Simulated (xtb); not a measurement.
# One shape, several levels: C3H7BCl (SMILES CC(C)[B]Cl)

We compute a comparison of 3 runs (GFN-FF, GFN2-xTB, GFN0-xTB) of C3H7BCl. 

Program for the calculation: xtb 6.7.1.

4 further runs of the same task are left out: 2 that didn't finish, 2 set aside as unsound or not needed.

## Step 1: The structure to begin with

The species is C3H7BCl (12 atoms), meant as a doublet with charge 0. SMILES: `CC(C)[B]Cl`. The shape was relaxed beforehand at GFN2-xTB. This is one conformer, not always the lowest.

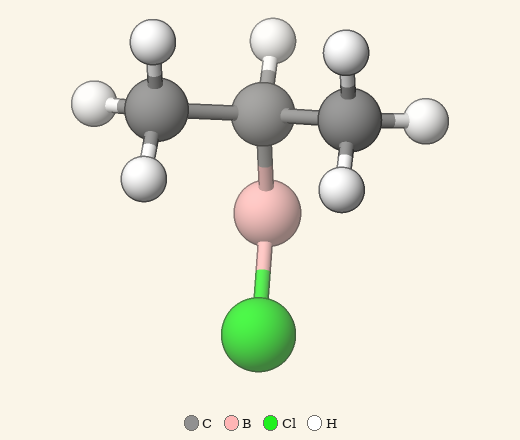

Viewed from a chosen angle; carbon grey, boron pink, chlorine green, hydrogen white.

## Step 2: Energy and forces at GFN-FF (run 1)

struc.xyz

```xyz
12

C     -0.839908    -0.455139     0.919009
C     -0.183999    -0.339984    -0.466826
C      1.300131     0.032601    -0.309137
B     -0.923841     0.769448    -1.338255
Cl    -1.057561     2.359552    -0.828742
H     -1.884762    -0.744917     0.826318
H     -0.790224     0.495649     1.446246
H     -0.325851    -1.206588     1.515422
H     -0.220935    -1.333450    -0.926791
H      1.402771     0.993340     0.191700
H      1.813755    -0.721899     0.284730
H      1.787323     0.096188    -1.279674
```

Launch:

```console
xtb struc.xyz --grad --gff --uhf 1 --parallel 1 | tee xtb.out
```

What it wrote:

```text
* xtb version 6.7.1
[...]
         ::                     SUMMARY                     ::
         :::::::::::::::::::::::::::::::::::::::::::::::::::::
         :: total energy              -1.553311512779 Eh    ::
         :: gradient norm              0.060908097509 Eh/a0 ::
         ::.................................................::
         :: bond energy               -1.632925710715 Eh    ::
         :: angle energy               0.016147363511 Eh    ::
         :: torsion energy             0.000014547449 Eh    ::
         :: repulsion energy           0.080755452920 Eh    ::
         :: electrostat energy        -0.009665384324 Eh    ::
         :: dispersion energy         -0.006446905627 Eh    ::
         :: HB energy                  0.000000000000 Eh    ::
         :: XB energy                  0.000000000000 Eh    ::
         :: bonded atm energy         -0.001190875992 Eh    ::
         :: external energy            0.000000000000 Eh    ::
         :: add. restraining           0.000000000000 Eh    ::
         :: total charge               0.000000000000 e     ::
[...]
molecular dipole:
                 x           y           z       tot (Debye)
 q only:        0.395      -0.838       0.328       2.498
           -------------------------------------------------
          | TOTAL ENERGY               -1.553311512779 Eh   |
          | GRADIENT NORM               0.060908097509 Eh/α |
           -------------------------------------------------
########################################################################
[WARNING] Runtime exception occurred
-1- gfnff_setup: Could not read topology file.
########################################################################
[...]
```

Standard error:

```text
normal termination of xtb
```

It took 0.013 s on 1 thread of Arm Neoverse V1, shared host.

## Step 3: Energy and gradient at GFN2-xTB (run 2)

input.xyz

```xyz
12

C     -0.839908    -0.455139     0.919009
C     -0.183999    -0.339984    -0.466826
C      1.300131     0.032601    -0.309137
B     -0.923841     0.769448    -1.338255
Cl    -1.057561     2.359552    -0.828742
H     -1.884762    -0.744917     0.826318
H     -0.790224     0.495649     1.446246
H     -0.325851    -1.206588     1.515422
H     -0.220935    -1.333450    -0.926791
H      1.402771     0.993340     0.191700
H      1.813755    -0.721899     0.284730
H      1.787323     0.096188    -1.279674
```

Launch:

```console
xtb -u 1 --gfn 2 --json --grad -- input.xyz > xtb.out
```

What it wrote, shortened:

```text
* xtb version 6.7.1
[...]
          :  # basis functions                  33          :
[...]
          :  # electrons                        29          :
[...]
          :  Hamiltonian                  GFN2-xTB          :
[...]
          :  net charge                          0          :
          :  unpaired electrons                  1          :
[...]
   *** convergence criteria satisfied after 13 iterations ***
[...]
         ::                     SUMMARY                     ::
         :::::::::::::::::::::::::::::::::::::::::::::::::::::
         :: total energy             -15.712901908828 Eh    ::
         :: gradient norm              0.000791328007 Eh/a0 ::
         :: HOMO-LUMO gap              1.429210011346 eV    ::
         ::.................................................::
         :: SCC energy               -15.877984615553 Eh    ::
         :: -> isotropic ES            0.018068527780 Eh    ::
         :: -> anisotropic ES          0.002474178660 Eh    ::
         :: -> anisotropic XC          0.004589676944 Eh    ::
         :: -> dispersion             -0.007260751205 Eh    ::
         :: repulsion energy           0.165082706725 Eh    ::
         :: add. restraining           0.000000000000 Eh    ::
         :: total charge              -0.000000000000 e     ::
         :::::::::::::::::::::::::::::::::::::::::::::::::::::
[...]
        15        1.0000           -0.2905064              -7.9051 (HOMO)
        16                         -0.2379839              -6.4759 (LUMO)
[...]
molecular dipole:
                 x           y           z       tot (Debye)
 q only:        0.042      -0.517      -0.180
   full:        0.181      -0.232       0.218       0.931
molecular quadrupole (traceless):
[...]
          | TOTAL ENERGY              -15.712901908828 Eh   |
          | GRADIENT NORM               0.000791328007 Eh/α |
          | HOMO-LUMO GAP               1.429210011346 eV   |
           -------------------------------------------------
[...]
```

Standard error:

```text
normal termination of xtb
```

Run time: 0.026 s. Hardware: 1 thread of Arm Neoverse V1, shared host.

## Step 4: Energy and forces at GFN0-xTB (run 3)

start.xyz

```xyz
12

C     -0.83991    -0.45514     0.91901
C     -0.18400    -0.33998    -0.46683
C      1.30013     0.03260    -0.30914
B     -0.92384     0.76945    -1.33826
Cl    -1.05756     2.35955    -0.82874
H     -1.88476    -0.74492     0.82632
H     -0.79022     0.49565     1.44625
H     -0.32585    -1.20659     1.51542
H     -0.22094    -1.33345    -0.92679
H      1.40277     0.99334     0.19170
H      1.81376    -0.72190     0.28473
H      1.78732     0.09619    -1.27967
```

Launch:

```console
xtb start.xyz --uhf 1 --gfn 0 --grad > xtb.out
```

What it wrote, shortened:

```text
* xtb version 6.7.1
[...]
          :  # basis functions                  40          :
[...]
          :  # electrons                        29          :
[...]
 Zeroth order Hamiltonian       ...        0 min,  0.000 sec ( 15.522%)
[...]
         ::                     SUMMARY                     ::
         :::::::::::::::::::::::::::::::::::::::::::::::::::::
         :: total energy             -15.795894093981 Eh    ::
         :: gradient norm              0.022571801401 Eh/a0 ::
         :: HOMO-LUMO gap              1.405872264611 eV    ::
         ::.................................................::
         :: H0 energy                -15.938254673952 Eh    ::
         :: repulsion energy           0.185576819222 Eh    ::
         :: electrostat energy        -0.026950357740 Eh    ::
         :: -> Gsolv                   0.000000000000 Eh    ::
         ::    -> Gsasa                0.000000000000 Eh    ::
         ::    -> Gshift               0.000000000000 Eh    ::
         :: dispersion energy         -0.003390933519 Eh    ::
         :: short-range corr.         -0.012874947993 Eh    ::
         :: add. restraining           0.000000000000 Eh    ::
         :: total charge              -0.000000000000 e     ::
         :::::::::::::::::::::::::::::::::::::::::::::::::::::
[...]
        15        1.0000           -0.2958820              -8.0514 (HOMO)
        16                         -0.2442172              -6.6455 (LUMO)
[...]
          | TOTAL ENERGY              -15.795894093981 Eh   |
          | GRADIENT NORM               0.022571801401 Eh/α |
          | HOMO-LUMO GAP               1.405872264611 eV   |
           -------------------------------------------------
[...]
```

Standard error:

```text
normal termination of xtb
```

Run time: 0.022 s. Hardware: 1 thread of Arm Neoverse V1, shared host.

## Step 5: Overview of the runs

| run | level | energy (Eh) | dipole moment (D) | dispersion energy (kJ/mol) | largest force (eV/Å) | wall time |
| --- | --- | --- | --- | --- | --- | --- |
| 1 | GFN-FF | -1.553312 | 2.50 | -16.93 | 2.183 | 0.013 s |
| 2 | GFN2-xTB | -15.712902 | 0.93 | -19.06 | 0.024 | 0.026 s |
| 3 | GFN0-xTB | -15.795894 | 1.05 | -8.90 | 0.936 | 0.022 s |

## Step 6: What came out

| quantity | value |
| --- | --- |
| run 3: total energy | -15.79589 Eh |
| run 3: dipole moment | 1.05 D |
| run 3: HOMO energy (partly filled) | -8.05 eV |
| run 3: LUMO energy | -6.65 eV |
| run 3: dispersion energy | -8.90 kJ/mol |
| run 3: largest force on an atom | 0.936 eV/Å |
| run 3: mean polarisability (D4 model) | 67.0 bohr³ |

The dipole moment (its size) runs from 0.93 D (GFN2-xTB) to 2.50 D (GFN-FF). Force-field and semi-empirical energies have zeros of their own, so their totals don't compare. All runs together took 0.061 s, the longest 0.026 s.
